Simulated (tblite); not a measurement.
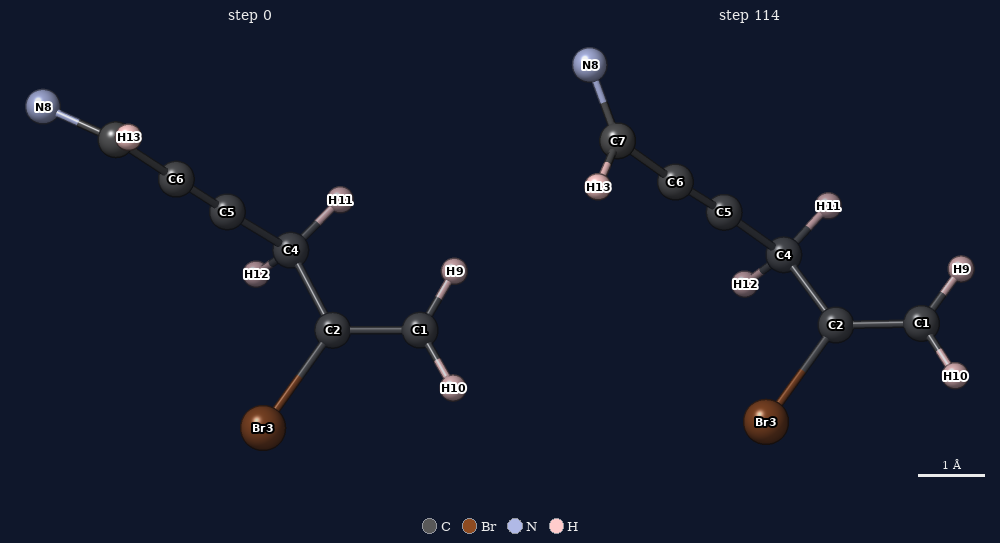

The structure of C$_{6}$H$_{5}$BrN (multiplicity 2) before (left) and after (right) a relaxation, at one scale.

A ball-and-stick model, seen from a free direction.

These are results of tblite 0.8.0, GFN2-xTB geometry optimisation, gas phase, not measurements. 

Q: Summarise the run.

A: Over 114 geometry steps the energy falls by 47.5 kJ/mol. The atom that moves furthest after the best rigid fit is N8 (1.04 Å). By element the largest moves are N 1.04 Å, H 0.95 Å, Br 0.16 Å, C 0.15 Å. Among the contacts that change: C7–N8 1.312 → 1.227 Å, C4–C5 1.482 → 1.449 Å, C1–H10 1.099 → 1.076 Å, C2–Br3 1.897 → 1.917 Å. Among the angles between lasting bonds that change: C6–C7–N8 116.8° → 128.5°, C6–C7–H13 122.9° → 111.3°, C1–C2–C4 118.1° → 125.8°.

Time and hardware: the GFN2-xTB geometry optimisation behind this (13 atoms in its input) took 2.3 s of wall time on one thread of Intel Xeon at 2.5 GHz, with a peak memory of 0.18 GiB. The host was shared with other jobs.
